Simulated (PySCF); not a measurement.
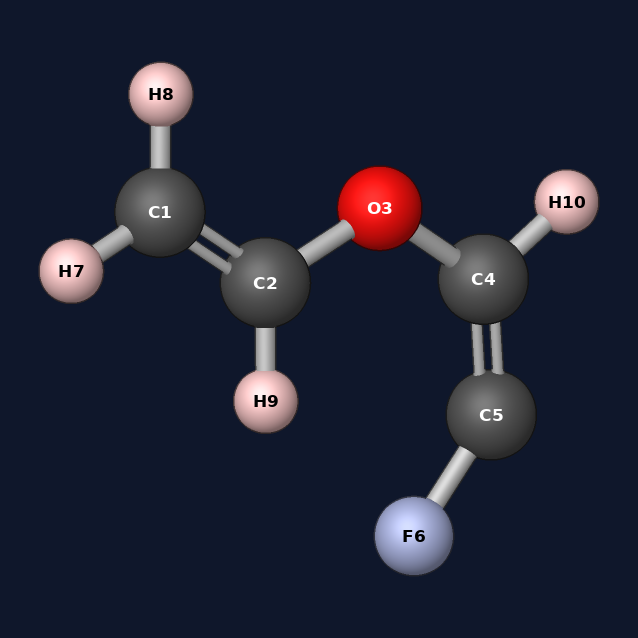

The questions are on Mulliken spin populations. State: neutral, doublet. The computed structure is the end point of a GFN2-xTB optimisation. No frequency run is at hand to confirm it as a minimum. Method: UKS B3LYP, pcH-1 on C F H O, non-relativistic (PySCF 2.14.0).

### Which atom carries the largest spin population?

C5 (0.95 e).

### Which atom has the lowest spin population?

C4 (−0.08 e); a negative value comes from spin polarisation.

List the Mulliken spin populations.

```json
{"atom": "C1", "value (e)": "−0.01"}
{"atom": "C2", "value (e)": "0.00"}
{"atom": "O3", "value (e)": "0.04"}
{"atom": "C4", "value (e)": "−0.08"}
{"atom": "C5", "value (e)": "0.95"}
{"atom": "F6", "value (e)": "0.09"}
{"atom": "H7", "value (e)": "0.00"}
{"atom": "H8", "value (e)": "0.00"}
{"atom": "H9", "value (e)": "0.00"}
{"atom": "H10", "value (e)": "0.01"}
```

Mulliken values depend strongly on the basis set.

Time and hardware: the PySCF run behind this (10 atoms in its input) took 24 s (wall time) on one thread of Intel Xeon at 2.6 GHz, with a peak memory of 0.65 GiB. The host was shared with other jobs.
